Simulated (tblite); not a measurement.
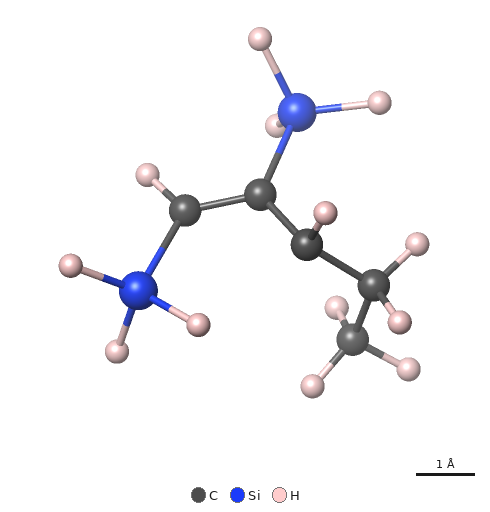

Starting structure of C5H13Si2 (multiplicity 2). Style: ball-and-stick. Shown at a tilt.

Method: GFN2-xTB geometry optimisation, gas phase (tblite 0.8.0).

```xyz
20

C    -1.7444   -1.3353    0.3212
C    -1.5341   -0.4581   -0.8802
C    -0.1195   -0.0063   -1.0967
C     0.4862    0.8019   -0.0436
Si   -0.1855    2.3942    0.5982
C     1.6033    0.3437    0.5265
Si    2.4130   -1.2326    0.0201
H    -1.7180   -0.7455    1.2929
H    -1.1628   -2.2605    0.3656
H    -2.8262   -1.6661    0.2641
H    -2.2194    0.3892   -0.8522
H    -1.7855   -1.0976   -1.7701
H    -0.0040    0.4957   -2.0870
H    -1.4023    2.7595   -0.1023
H    -0.3921    2.2474    2.0604
H     0.7792    3.5058    0.3826
H     2.0968    0.9073    1.3239
H     2.2313   -2.2351    1.1052
H     1.6430   -1.7368   -1.1293
H     3.8356   -1.0601   -0.3024
```

**Predict the outcome.**

After 167 geometry steps the energy has fallen by 113.8 kJ/mol. H13 moves most after the best rigid fit: 2.26 Å. By element the largest moves are H 2.26 Å, C 0.73 Å, Si 0.62 Å. Near-neighbour distances that change, for instance: C3–C4 1.459 → 1.374 Å, C4–C6 1.335 → 1.394 Å, C4–Si5 1.844 → 1.899 Å, C1–H8 1.137 → 1.088 Å. Bond angles that change, for instance: C2–C3–C4 117.0° → 126.3°, C4–C3–H13 110.4° → 118.5°, C2–C1–H9 116.9° → 110.5°. Among other motions, groups turn about C4–Si5 by about 65°, C6–Si7 by about 50°. Cost: 1.1 s on 1 thread of Arm Neoverse V2, with other jobs on the host.

The structure at the end:

```xyz
20

C    -2.4040   -1.3088    0.3264
C    -1.7233   -0.3262   -0.6341
C    -0.2488   -0.3544   -0.4626
C     0.5322    0.6652    0.0264
Si   -0.2324    2.3259    0.5415
C     1.9105    0.5030    0.1592
Si    2.9181   -1.0071   -0.2677
H    -2.1999   -1.0269    1.3568
H    -2.0306   -2.3178    0.1660
H    -3.4802   -1.3077    0.1703
H    -2.1138    0.6778   -0.4615
H    -1.9733   -0.6199   -1.6597
H     0.2287   -1.2921   -0.7228
H    -0.8601    2.9772   -0.6134
H    -1.2336    2.1231    1.5940
H     0.8306    3.1904    1.0583
H     2.4568    1.3494    0.5551
H     2.5119   -2.1705    0.5345
H     2.7838   -1.3678   -1.6860
H     4.3220   -0.7023    0.0161
```

After the run, drawn alike:

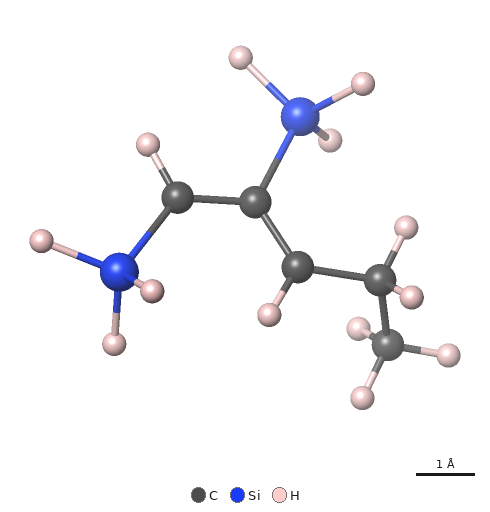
